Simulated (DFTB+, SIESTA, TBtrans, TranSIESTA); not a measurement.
# Transport through 1,4-benzenediamine between two C chains, part 2 of 4

Which level of theory is enough for the transmission of 1,4-benzenediamine between two C chains? The current runs along the third cell vector; the first and last atoms are layers of the leads.

SIESTA 5.4.2, TranSIESTA 5.4.2, TBtrans 5.4.2, DFTB+ 25.1 with libNEGF and DFTB+ 25.1; PBE, numerical atomic orbitals (DZP), PseudoDojo norm-conserving files converted to PSML; other levels are named step by step (the session's first sound run).

So far. Step 2 (The electrode): SIESTA lists orbital radii in bohr. The longest on the lead's atoms, 5.44 bohr, is 2.88 Å, so two such orbitals overlap up to 5.75 Å; the nearest atoms of layers two apart are 8.96 Å apart. The projectors of the pseudopotentials let the Hamiltonian reach a little farther than the overlap.

### 3. Self-consistent junction, 0 V, case PBE, DZP

This step: PBE, numerical atomic orbitals (DZP), PseudoDojo norm-conserving files converted to PSML; open system by non-equilibrium Green functions (TranSIESTA 5.4.2).

The scattering region is made self-consistent with the leads attached; the density comes from a contour in the complex plane, and the charge is free to flow in or out.

DEV.fdf

```
SystemLabel DEV
NumberOfAtoms 32
NumberOfSpecies 3
%block ChemicalSpeciesLabel
  1 6 C
  2 1 H
  3 7 N
%endblock ChemicalSpeciesLabel
LatticeConstant 1.0 Ang
%block LatticeVectors
  10.797708 0.000000 0.000000
  0.000000 9.000000 0.000000
  0.000000 0.000000 26.963909
%endblock LatticeVectors
AtomicCoordinatesFormat Ang
%block AtomicCoordinatesAndAtomicSpecies
  5.398854 4.500000 0.640000 1
  5.398854 4.500000 1.920000 1
  5.398854 4.500000 3.200000 1
  5.398854 4.500000 4.480000 1
  5.398854 4.500000 5.760000 1
  5.398854 4.500000 7.040000 1
  5.398854 4.500000 8.320000 1
  5.398854 4.500000 9.600000 1
  4.555805 3.260964 10.468643 2
  6.241898 3.260961 10.468644 2
  5.398852 3.731379 10.782083 3
  5.398853 4.034995 12.147967 1
  7.547705 4.151060 12.306196 2
  3.250000 4.151062 12.306197 2
  6.597740 4.290317 12.814317 1
  4.199966 4.290319 12.814318 1
  6.597741 4.709682 14.149591 1
  4.199967 4.709684 14.149591 1
  7.547706 4.848942 14.657711 2
  3.250002 4.848942 14.657713 2
  5.398854 4.965006 14.815942 1
  5.398855 5.268621 16.181826 3
  6.241902 5.739037 16.495266 2
  4.555809 5.739039 16.495266 2
  5.398854 4.500000 17.363909 1
  5.398854 4.500000 18.643909 1
  5.398854 4.500000 19.923909 1
  5.398854 4.500000 21.203909 1
  5.398854 4.500000 22.483909 1
  5.398854 4.500000 23.763909 1
  5.398854 4.500000 25.043909 1
  5.398854 4.500000 26.323909 1
%endblock AtomicCoordinatesAndAtomicSpecies
XC.Functional GGA
XC.Authors PBE
PAO.BasisSize DZP
PAO.EnergyShift 0.01 Ry
PAO.SplitNorm 0.15
Mesh.Cutoff 300 Ry
ElectronicTemperature 300 K
Spin non-polarized
MaxSCFIterations 200
SCF.MustConverge true
SCF.DM.Tolerance 0.002
SCF.H.Tolerance 0.03 eV
TS.SCF.DM.Tolerance 0.0001
TS.SCF.H.Tolerance 2.205e-04 Ry
SCF.Mixer.Method Pulay
SCF.Mixer.Weight 0.1
SCF.Mixer.History 10
WriteMullikenPop 1
%block kgrid.MonkhorstPack
  1 0 0 0.0
  0 1 0 0.0
  0 0 6 0.0
%endblock kgrid.MonkhorstPack
%block TS.Elecs
  Left
  Right
%endblock TS.Elecs
%block TS.Elec.Left
  HS ELEC.TSHS
  chemical-potential Left
  semi-inf-direction -A3
  electrode-position 1
  bulk true
  Eta 0.0001 eV
  Out-of-core true
  tbt.Out-of-core false
%endblock TS.Elec.Left
%block TS.Elec.Right
  HS ELEC.TSHS
  chemical-potential Right
  semi-inf-direction +A3
  electrode-position end -1
  bulk true
  Eta 0.0001 eV
  Out-of-core true
  tbt.Out-of-core false
%endblock TS.Elec.Right
%block TS.ChemPots
  Left
  Right
%endblock TS.ChemPots
%block TS.ChemPot.Left
  mu V/2
  contour.eq
    begin
      C-Left
      T-Left
    end
%endblock TS.ChemPot.Left
%block TS.Contour.C-Left
  part circle
  from -40.0 eV + V/2 to -10 kT + V/2
  points 25
  method g-legendre
%endblock TS.Contour.C-Left
%block TS.Contour.T-Left
  part tail
  from prev to inf
  points 10
  method g-fermi
%endblock TS.Contour.T-Left
%block TS.ChemPot.Right
  mu -V/2
  contour.eq
    begin
      C-Right
      T-Right
    end
%endblock TS.ChemPot.Right
%block TS.Contour.C-Right
  part circle
  from -40.0 eV - V/2 to -10 kT - V/2
  points 25
  method g-legendre
%endblock TS.Contour.C-Right
%block TS.Contour.T-Right
  part tail
  from prev to inf
  points 10
  method g-fermi
%endblock TS.Contour.T-Right
TS.Elecs.Neglect.Principal true
TS.Contours.Eq.Pole 2.5 eV
%block TS.Contours.nEq
  neq
%endblock TS.Contours.nEq
%block TS.Contour.nEq.neq
  part line
  from -|V|/2 - 5 kT to |V|/2 + 5 kT
  delta 0.02 eV
  method mid-rule
%endblock TS.Contour.nEq.neq
Diag.ParallelOverK true
SaveElectrostaticPotential true
DM.UseSaveDM true
SolutionMethod transiesta
TS.Voltage 0 eV
TS.SCF.dQ.Converge false
TS.Contours.nEq.Eta 0.005 eV
```

Command:

```
OMP_NUM_THREADS=1 siesta DEV.fdf > dzp.scf0.out
```

Output:

```text
[set-up: chosen lines alone; mixer, timer, moment and ruler lines and repeats of a warning are left out throughout]
                           *  WELCOME TO SIESTA  *
reinit: Reading from file DEV.fdf
reinit: System Label: DEV
# WARNING: This information might be incomplete!
siesta: System type = chain
initatomlists: Number of atoms, orbitals, and projectors:     32   352   232
redata: Spin configuration                          = none
redata: Mesh Cutoff                                 =   300.0000 Ry
redata: Max. number of SCF Iter                     =      200
Total number of electrons:   106.000000
siesta: k-grid: Number of k-points = 4
ts: Voltage                                         =    0.0000 Volts
ts: Electronic temperature                          =  300.000000 K
ts: Solution method                                 =    BTD
ts:           >> Electrodes <<
ts: >> Left
ts:   Semi-infinite direction for electrode         = negative wrt. E3
ts:   Chemical shift                                =    0.000000 eV
ts:   Electronic temperature                        =  300.000000 K
ts:   Bulk H, S in electrode region                 =    T
ts: >> Right
ts:   Semi-infinite direction for electrode         = positive wrt. E3
ts:   Chemical shift                                =    0.000000 eV
ts:   Electronic temperature                        =  300.000000 K
ts:   Bulk H, S in electrode region                 =    T
ts:            >> Residual contour <<
ts:    Number of poles                              =   16
ts:          >> Equilibrium contour <<
 Left principal cell is perfect!
 Right principal cell is perfect!
Attempting to read DM, EDM from TSDE file... Failed...
Attempting to read DM from file... Failed...
transiesta: Initialization run using siesta
InitMesh: MESH = 120 x 96 x 288 = 3317760
InitMesh: Mesh cutoff (required, used) =   300.000   314.456 Ry
[...]
iscf     Eharris(eV)        E_KS(eV)     FreeEng(eV)     dDmax    Ef(eV) dHmax(eV)
   scf:    1    -4220.039411    -4244.485585    -4244.499980  1.950641 -5.502786 16.507108
   scf:    2    -4262.296391    -4256.789306    -4256.793795  0.172893 -5.571057  5.504339
   scf:    3    -4261.393119    -4259.364791    -4259.368354  0.073929 -5.305666  4.355223
   scf:    4    -4235.990706    -4253.738764    -4253.742031  0.388471 -5.030321 15.575105
   scf:    5    -4249.726353    -4251.792771    -4251.795170  0.025818 -5.217028 17.461200
   scf:    6    -4225.668188    -4254.482752    -4254.501778  0.433879 -4.287842 16.608491
   scf:    7    -4261.147686    -4258.114796    -4258.127338  0.087285 -4.279332 12.061019
   scf:    8    -4260.567785    -4262.044185    -4262.063277  0.165784 -4.314325  2.458637
   scf:    9    -4257.209595    -4260.136024    -4260.156908  0.126133 -4.340599  7.448773
   scf:   10    -4256.049499    -4261.124322    -4261.132838  0.274091 -4.211229  5.755243
   scf:   11    -4261.681014    -4261.412185    -4261.420831  0.012338 -4.214245  4.868747
   scf:   12    -4262.116792    -4261.789569    -4261.799220  0.019368 -4.224271  3.565793
   scf:   13    -4262.059803    -4261.930512    -4261.940709  0.010662 -4.229109  2.966913
   scf:   14    -4261.298517    -4262.083558    -4262.106501  0.115425 -4.283162  2.052232
   scf:   15    -4261.322048    -4261.746337    -4261.771329  0.036976 -4.298656  3.554874
   scf:   16    -4262.079302    -4262.245498    -4262.261059  0.102064 -4.258919  0.588491
   scf:   17    -4262.064149    -4262.170940    -4262.184183  0.020652 -4.248896  1.527389
   scf:   18    -4262.288443    -4262.250108    -4262.266376  0.024140 -4.259965  0.482626
   scf:   19    -4262.258772    -4262.255032    -4262.271868  0.004257 -4.261500  0.306941
   scf:   20    -4262.258708    -4262.257334    -4262.274669  0.003780 -4.263394  0.151267
   scf:   21    -4262.255798    -4262.256643    -4262.273767  0.001556 -4.263199  0.213296
   scf:   22    -4262.255713    -4262.256198    -4262.273191  0.000831 -4.263447  0.243261
   scf:   23    -4262.257353    -4262.256810    -4262.273942  0.001044 -4.263813  0.201103
   scf:   24    -4262.255482    -4262.256181    -4262.273184  0.001031 -4.263376  0.244064
[... further lines left out ...]
ts-q:    56.234    22.583     1.576    22.583     1.576  0.172E+00
ts-scf:    6    -5504.504725    -5499.557931    -5499.557931  0.102778 -4.265836  0.560590
ts-q:    56.056    22.583     1.572    22.583     1.572 -0.136E-01
ts-scf:    7    -5495.366067    -5497.589996    -5497.589996  0.081916 -4.265836  0.430157
ts-q:    56.115    22.583     1.578    22.583     1.578  0.571E-01
ts-scf:    8    -5499.690154    -5498.610345    -5498.610345  0.034681 -4.265836  0.228328
ts-q:    56.124    22.583     1.565    22.583     1.565  0.413E-01
ts-scf:    9    -5496.900145    -5497.770996    -5497.770996  0.026394 -4.265836  0.254768
ts-q:    56.169    22.583     1.576    22.583     1.576  0.107E+00
ts-scf:   10    -5499.882391    -5498.801527    -5498.801527  0.029694 -4.265836  0.213348
ts-q:    56.126    22.583     1.576    22.583     1.576  0.644E-01
ts-scf:   11    -5498.160264    -5498.503975    -5498.503975  0.009371 -4.265836  0.064323
ts-q:    56.114    22.583     1.574    22.583     1.574  0.497E-01
ts-scf:   12    -5498.136072    -5498.327661    -5498.327661  0.005253 -4.265836  0.108606
ts-q:    56.125    22.583     1.573    22.583     1.573  0.580E-01
ts-scf:   13    -5498.378995    -5498.349270    -5498.349270  0.002017 -4.265836  0.036825
ts-q:    56.130    22.583     1.573    22.583     1.573  0.634E-01
ts-scf:   14    -5498.427429    -5498.385713    -5498.385713  0.000887 -4.265836  0.010352
ts-q:    56.128    22.583     1.573    22.583     1.573  0.613E-01
ts-scf:   15    -5498.324289    -5498.356016    -5498.356016  0.000980 -4.265836  0.003450
ts-q:    56.129    22.583     1.573    22.583     1.573  0.619E-01
ts-scf:   16    -5498.370293    -5498.362890    -5498.362890  0.000197 -4.265836  0.000308
ts-q:    56.129    22.583     1.573    22.583     1.573  0.620E-01
ts-scf:   17    -5498.365418    -5498.364087    -5498.364087  0.000045 -4.265836  0.000382
SCF Convergence by DM+H criterion
max |DM_out - DM_in|         :     0.0000453828
max |H_out - H_in|      (eV) :     0.0003816473
     Q(TS) - Q(dev)          :     0.0620063104
SCF cycle converged after 17 iterations
[...]
siesta: E_KS(eV) =            -4264.1226
[...]
Max    4.850102    constrained
[...]
Max    4.850102    constrained
[...]
transiesta: Charge distribution, target =    106.00000
Total charge                  [Q]  :    106.06201
Device                        [D]  :     56.12892
Left                          [E1] :    22.58302
Left                 / device [C1] :     1.57318
Right                         [E2] :    22.58302
Right                / device [C2] :     1.57318
Other                         [O]  :      1.62067
Excess charge                [dQ]  :  6.20063E-02
[...]
siesta: Final energy (eV):
siesta:  Band Struct. =   -1504.067342
siesta:       Kinetic =    2952.648572
siesta:       Hartree =    7175.102837
siesta:         Edftu =       0.000000
siesta:       Eso     =       0.000000
siesta:    Ext. field =       0.000000
siesta:         Exch. =   -1387.981321
siesta:         Corr. =    -124.987926
siesta:     Bulk bias =       0.000000
siesta:   Exch.-corr. =   -1512.969247
siesta:  Ion-electron =  -17138.577406
siesta:       Ion-ion =    4259.672643
siesta:       Ekinion =       0.000000
siesta: D3 dispersion =       0.000000
siesta:         Total =   -4264.122600
ts:         E-dN  =       0.000000
ts:     Band Stru =    -923.096037
ts:       Kinetic =    1655.585737
ts:      Ion-elec =  -17075.756057
ts:         Total =   -5498.364087
siesta:         Fermi =      -4.265836
siesta: Atomic forces (eV/Ang):
siesta:      1    0.000000    0.000426    0.645555
siesta:      2    0.000000    0.000816   -0.744474
siesta:      3   -0.000000   -0.008857    0.786681
siesta:      4   -0.000000   -0.010437   -1.160507
siesta:      5    0.000000    0.051069    0.693848
siesta:      6    0.000001    0.286263   -0.664354
siesta:      7   -0.000003   -1.137948    3.030723
siesta:      8    0.000011    4.850099   -1.671908
siesta:      9   -0.859483   -1.829743    0.677251
siesta:     10    0.859466   -1.829740    0.677248
siesta:     11    0.000012   -1.694980   -1.661927
siesta:     12   -0.000024    1.223934    0.863640
siesta:     13    0.764983   -0.110931   -0.393535
siesta:     14   -0.764955   -0.110925   -0.393517
siesta:     15    0.752903    0.197283    0.730588
siesta:     16   -0.752898    0.197261    0.730520
siesta:     17    0.752869   -0.197270   -0.730574
siesta:     18   -0.752911   -0.197265   -0.730523
siesta:     19    0.764989    0.110924    0.393531
siesta:     20   -0.764967    0.110927    0.393520
siesta:     21    0.000017   -1.223945   -0.863661
siesta:     22   -0.000008    1.695005    1.661942
siesta:     23    0.859466    1.829730   -0.677256
siesta:     24   -0.859457    1.829731   -0.677254
siesta:     25   -0.000006   -4.850102    1.671910
siesta:     26    0.000001    1.137948   -3.030724
siesta:     27   -0.000000   -0.286263    0.664354
siesta:     28   -0.000000   -0.051069   -0.693849
siesta:     29    0.000000    0.010436    1.160507
siesta:     30    0.000000    0.008857   -0.786681
siesta:     31   -0.000000   -0.000816    0.744474
siesta:     32   -0.000000   -0.000426   -0.645555
siesta: ----------------------------------------
siesta:    Tot    0.000007   -0.000004   -0.000006
[...]
WARNING: BASIS_ENTHALPY and BASIS_HARRIS_ENTHALPY files are deprecated. They will be removed in future releases.
[...]
Mulliken Atomic Populations:
Atom #   charge [q] valence [e]  Species
     1    -0.016203    4.016203  C
     2    -0.021899    4.021899  C
     3    -0.017414    4.017414  C
     4    -0.037448    4.037448  C
     5    -0.041805    4.041805  C
     6    -0.045183    4.045183  C
     7    -0.073971    4.073971  C
     8    -0.270925    4.270925  C
     9    -0.093205    1.093205  H
    10    -0.093205    1.093205  H
    11     0.766309    4.233691  N
    12    -0.014319    4.014319  C
    13    -0.224087    1.224087  H
    14    -0.224087    1.224087  H
    15     0.188219    3.811781  C
    16     0.188219    3.811781  C
    17     0.188219    3.811781  C
    18     0.188219    3.811781  C
    19    -0.224087    1.224087  H
    20    -0.224087    1.224087  H
    21    -0.014319    4.014319  C
    22     0.766309    4.233691  N
    23    -0.093205    1.093205  H
    24    -0.093204    1.093204  H
    25    -0.270925    4.270925  C
    26    -0.073971    4.073971  C
    27    -0.045183    4.045183  C
    28    -0.041805    4.041805  C
    29    -0.037448    4.037448  C
    30    -0.017414    4.017414  C
    31    -0.021899    4.021899  C
    32    -0.016203    4.016203  C
--------------------
 Total    -0.062006
[...]
dhscf: Vacuum level (max, mean) =    0.015008   -0.998353 eV
[...]
InitMesh               1       0.028       0.028     0.02
[...]
Job completed
Job completed
```

Wall time 2.6 min (1 MPI rank of Intel Xeon Platinum 8559C (Emerald Rapids), shared host); peak memory 0.68 GiB.

Numbers from this step:

| Item | Value |
| --- | --- |
| orbitals | 352 |
| excess charge of the open region | 0.062 e |

The open region is not held to a fixed charge; it ends 0.062 electron over neutrality, which can shift levels. The largest force on an atom between the electrode layers and over 3 Å from them is 2.4 eV/Å, so this geometry lies well off its minimum at this level.

### 4. Transmission at zero bias, case PBE, DZP

This step: PBE, numerical atomic orbitals (DZP), PseudoDojo norm-conserving files converted to PSML; open system by non-equilibrium Green functions (TBtrans 5.4.2).

With the Hamiltonian fixed, the transmission follows on an energy grid along the real axis; no further self-consistency is needed.

TBT.fdf

```
TS.Voltage 0 eV
%block TBT.k
  1 0 0 0.0
  0 1 0 0.0
  0 0 1 0.0
%endblock TBT.k
%block TBT.Contour.line
  from -2.0125 eV to 2.0125 eV
  delta 0.025 eV
  method mid-rule
%endblock TBT.Contour.line
TBT.T.Bulk true
TBT.DOS.Gf true
TBT.T.Eig 3
TBT.Elecs.Eta 0.0001 eV
TBT.DOS.A true
TBT.Current.Orb true
%include DEV.fdf
```

Command:

```
OMP_NUM_THREADS=1 tbtrans TBT.fdf > dzp.tbt0.out
```

Output:

```text
[set-up: chosen lines alone; mixer, timer, moment and ruler lines and repeats of a warning are left out throughout]
                           *  WELCOME TO TBtrans  *
reinit: Reading from file TBT.fdf
reinit: System Label: DEV
tbt: Number of transport k-points = 1
tbt: Electronic temperature (reference)             =  300.0000 K
tbt: No applied bias
tbt:           >> Electrodes <<
tbt: >> Left
tbt:   Chemical shift                               =    0.000000 eV
tbt:   Electronic temperature                       =  300.000000 K
tbt:   Electrode self-energy imaginary Eta          =  0.1000E-03 eV
tbt: >> Right
tbt:   Chemical shift                               =    0.000000 eV
tbt:   Electronic temperature                       =  300.000000 K
tbt:   Electrode self-energy imaginary Eta          =  0.1000E-03 eV
ts:              >> TBtrans contour <<
 Left principal cell is perfect!
 Right principal cell is perfect!
Region (20): [A]-device
  [ 7 -- 26 ]
  [ 1 -- 6 ]
  [ 27 -- 32 ]
Region (3): [TRI] device region
tbt: [memory] sum of electrode and sparse: 2.475 MB
tbt: Estimated file size of DEV.TBT.nc: 19.021 MB
[...]
Currents (ensure entire Fermi function window):
Left -> Right, V [V] / I [A]:  0.00000     V /  0.00000     A
Left -> Right, V [V] / P [W]:  0.00000     V /  0.00000     W
```

It took 8.8 s on 1 MPI rank; peak memory 0.19 GiB.

Numbers from this step:

```
transmission at the Fermi level : 0.2412
open channels of the lead       : 2.000
conductance                     : 0.3350 G₀
thermopower                     : -93.76 μV/K
```

One spin. Transmission against energy, zero at the Fermi level:

```csv
energy (eV),transmission
-2.0000,2.8e-5
-1.7500,4.2e-5
-1.5000,6.4e-5
-1.2500,1.1e-4
-1.0000,2.0e-4
-0.7500,4.6e-4
-0.5000,0.00138
-0.2500,0.00657
0.0000,0.241
0.0500,1.01
0.2500,0.147
0.3250,1.02
0.5000,0.0361
0.7500,0.0103
1.0000,0.00518
1.2500,0.00255
1.5000,0.00128
1.7500,0.00488
2.0000,0.0243
```

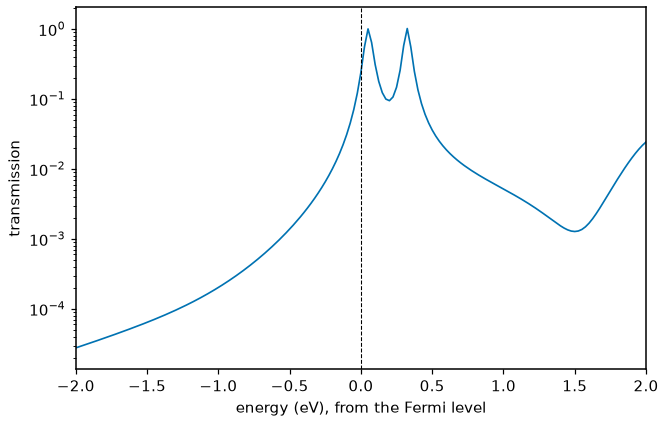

Transmission, plotted against energy.

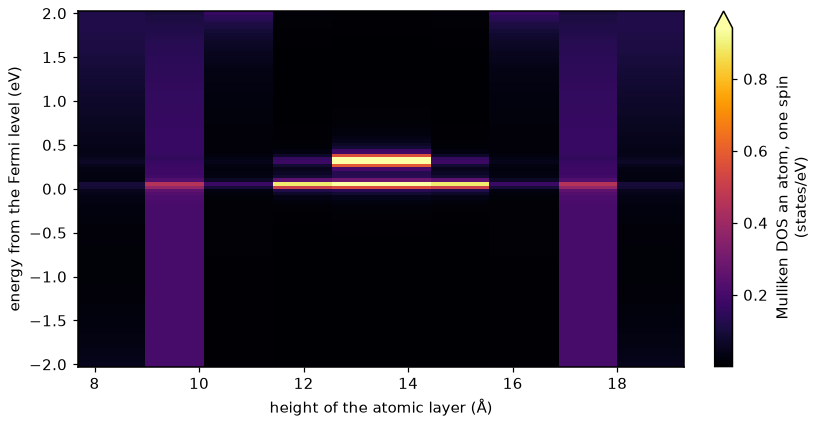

Mulliken DOS an atom, one spin over height of the atomic layer and energy from the Fermi level.

One spin. The open channels of the lead stays at 2.00 for energy from -2 to 2 eV.

The density of states, device has structure finer than the step of the table below, so its rows give means over 0.25 eV, whole bins alone (the curve runs from -2 to 2 eV). Peaks (eV: height): 0.050: 11.2, 0.325: 12.3.

One spin; device region. Table of density of states, device by energy, zero at the Fermi level; means over each step:

```csv
energy (eV),"density of states, device (states/eV)"
-1.75,0.527
-1.50,0.511
-1.25,0.502
-1.00,0.499
-0.75,0.507
-0.50,0.534
-0.25,0.652
0.00,3.91
0.25,4.10
0.50,1.13
0.75,0.652
1.00,0.654
1.25,0.707
1.50,0.810
1.75,1.03
```

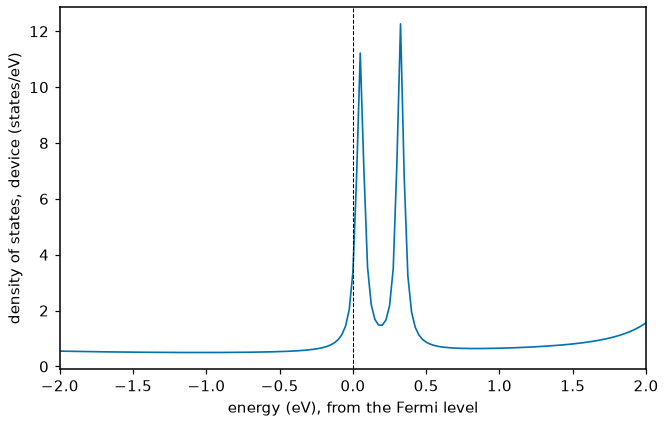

Density of states, device, plotted against energy.

Table of eigenchannel transmission by energy, zero at the Fermi level:

```
energy (eV)  channel 1  channel 2
    -1.5000     6.4e-5     1.4e-7
    -1.2500     1.0e-4     3.9e-6
    -1.0000     1.7e-4     2.9e-5
    -0.7500     3.2e-4     1.5e-4
    -0.5000     7.5e-4     6.4e-4
    -0.2500    0.00502    0.00155
     0.0000      0.235    0.00575
     0.2500      0.115     0.0322
     0.5000     0.0268    0.00925
     0.7500    0.00554    0.00477
     1.0000    0.00263    0.00255
     1.2500    0.00168     8.6e-4
     1.5000    0.00127     1.1e-5
     1.7500    0.00382    0.00107
     2.0000     0.0233     9.8e-4
```

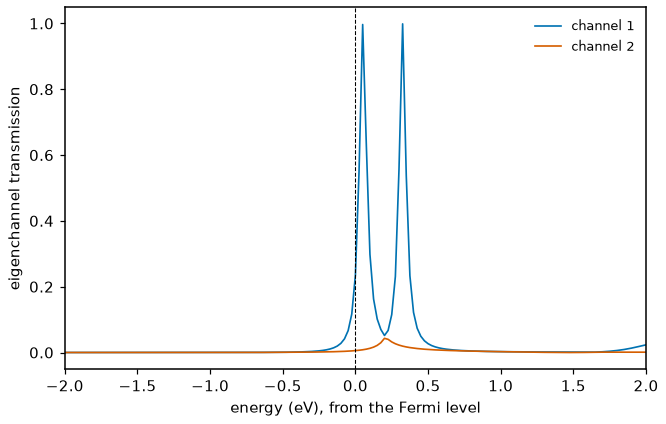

Eigenchannel transmission, plotted against energy.

The conductance is 0.335 G0. That is a thermal mean; T at the Fermi level itself gives 0.241 G0. The largest eigenchannels at the Fermi level pass 0.24 and 0.0057. The thermopower is negative, since T(E) rises through the Fermi level. By hand: With G0 = 2e²/h = 77.48 µS, G = 0.335 × 77.48 µS = 26.0 µS, a resistance of 38.5 kΩ. The shot noise follows from the channels: F = ΣT(1 − T)/ΣT = 0.186 / 0.241 = 0.77.

(Part 2 of 4 ends here.)

[Logs are printed without paths, hosts, clocks, repeated set-up lines and the standing remarks that a program may print on its own settings, such as how far it seeks lower states.]

[Hosts, paths, dates, database ids (printed as entryN), source tags and the programs' standing remarks are cut or masked in the printed files.]

[The hand estimate by Mott's formula is printed only where it lies within 25 % of the full integral.]
